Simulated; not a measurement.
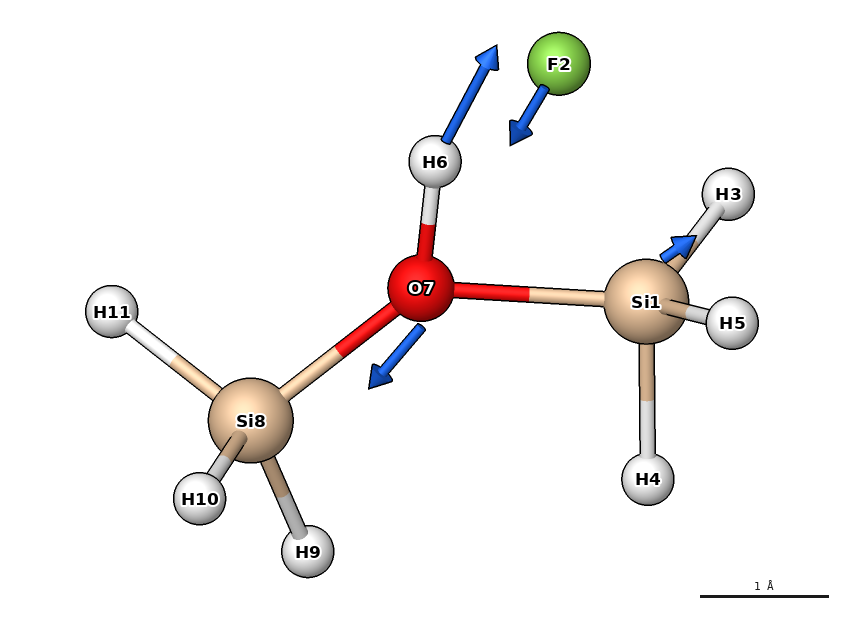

Arrows show the forces on the atoms, 0.5 Å of arrow for 1 eV/Å; forces under a tenth of the largest aren't drawn. Level of theory: PBE0-D4/def2-SVP.

**On which atom is the force largest, and how large is it?**

On H6: 1.85 eV/Å.

**Which bond do the forces act along most?**

H6–O7, now 1.086 Å: the forces push its atoms apart, so a first step downhill lengthens it.

List the force components in the frame of the picture (x right, y up, z towards the viewer), in eV/Å.

```tsv
atom	Fx	Fy	Fz
Si1	0.55	0.38	0.15
F2	−0.55	−0.93	−0.39
H3	0.00	−0.01	0.00
H4	0.00	0.00	0.00
H5	0.00	−0.01	0.00
H6	0.81	1.53	0.64
O7	−0.84	−0.99	−0.41
Si8	0.04	0.03	0.00
H9	−0.01	0.00	0.00
H10	0.01	−0.01	0.00
H11	0.00	0.01	0.00
```

The PBE0-D4/def2-SVP run behind this (11 atoms in its input) took 1.8 min on 4 threads of Intel Xeon at 2.5 GHz. The host was shared with other jobs. The program was a development build.
